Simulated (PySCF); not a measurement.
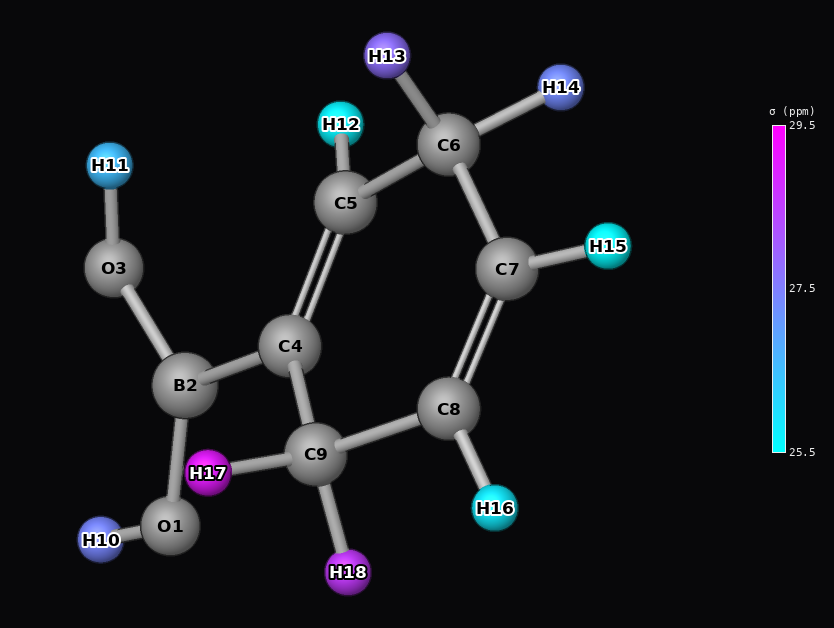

Atoms are coloured by their isotropic NMR shieldings (H only, the others grey). Geometry: a frame of a GFN2-xTB molecular-dynamics simulation, not a minimum. Properties computed with GIAO PBE0/pcSseg-1 NMR shielding, non-relativistic, gas phase (PySCF 2.14.0).

Question: Which H atom is the most shielded (lowest chemical shift)?

Answer: H17 (29.09 ppm).

Question: Which H atom is the least shielded (highest chemical shift)?

Answer: H15 (25.56 ppm).

Question: How wide is the range of H shifts?

Answer: 3.53 ppm.

List the isotropic NMR shieldings of the H atoms.

| atom | σ (ppm) |
| --- | --- |
| H10 | 27.38 |
| H11 | 26.52 |
| H12 | 25.66 |
| H13 | 27.75 |
| H14 | 27.31 |
| H15 | 25.56 |
| H16 | 25.80 |
| H17 | 29.09 |
| H18 | 28.59 |

Run time: the PBE0/pcSseg-1 NMR shielding run behind this (18 atoms in its input) took 73 s of wall time on one thread (processor not recorded).
